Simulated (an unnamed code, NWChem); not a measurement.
# Computed against measured: dipole moment

8 molecules of light elements (H to F); the dipole moment in D, computed less measured. Shapes, held fixed at every level: PBE0-D4/def2-TZVP. No vibrational averaging. Dipoles are compared by magnitude; molecules under 1 D, whose direction can flip, are left out. Programs: unnamed code, NWChem 7.3.0. A level may come from different programs for different species; with the same settings they agree closely. Measured values: NIST CCCBDB.

Levels: A = PBE-D4/def2-TZVPP; B = B3LYP/6-31G* (spherical functions); C = PBE0/def2-SVP.

| molecule | measured | A | B | C |
| --- | --- | --- | --- | --- |
| CHFO (formyl fluoride) | 2.02 | -0.07 | -0.05 | -0.01 |
| C2H2O (ethenone) | 1.42 | -0.09 | -0.02 | -0.07 |
| CH4O (methanol) | 1.70 | -0.14 | -0.04 | -0.03 |
| C2H4O (oxirane) | 1.89 | -0.19 | +0.01 | +0.04 |
| C2H5N (N-methylmethanimine) | 1.53 | -0.17 | -0.13 | -0.09 |
| C3H3NO (oxazole) | 1.50 | +0.06 | +0.05 | +0.05 |
| C3H6O (acetone) | 2.88 | -0.02 | -0.09 | -0.01 |
| C3H6O (propylene oxide) | 2.01 | -0.25 | -0.08 | -0.04 |

Which level does best on this set, which worst, and which err to one side?


| level | kind | mean error | mean absolute error | worst case |
| --- | --- | --- | --- | --- |
| PBE-D4/def2-TZVPP | GGA | -0.109 | 0.124 | C3H6O (propylene oxide) |
| B3LYP/6-31G* (spherical functions) | global hybrid | -0.044 | 0.059 | C2H5N |
| PBE0/def2-SVP | global hybrid | -0.020 | 0.043 | C2H5N |

On this set PBE0/def2-SVP has the smallest mean absolute error and PBE-D4/def2-TZVPP the largest. PBE-D4/def2-TZVPP is too low in 7 of 8; B3LYP/6-31G* (spherical functions) is too low in 6 of 8; PBE0/def2-SVP is too low in 6 of 8. The smallest two are near a tie. The set is small.

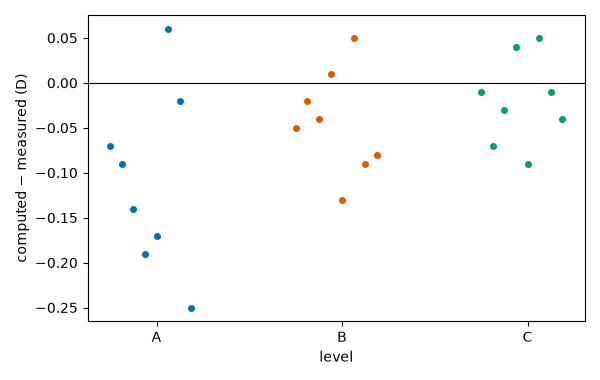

Errors of each level, one point a molecule.

Time and hardware: timed runs on various AMD EPYC, Arm Neoverse and Intel Xeon processors (where recorded). Among them: PBE-D4/def2-TZVPP single point in the unnamed code (8 runs, 4 to 10 atoms), 0.5 to 4.4 s each on 2 to 4 threads; PBE0-D4/def2-TZVP vibrational analysis in the unnamed code (8 runs, 4 to 10 atoms), 5.5 s to 3.2 min each on 2 to 4 threads. Some hosts were shared, so the times are rough. The unnamed code was a development build.
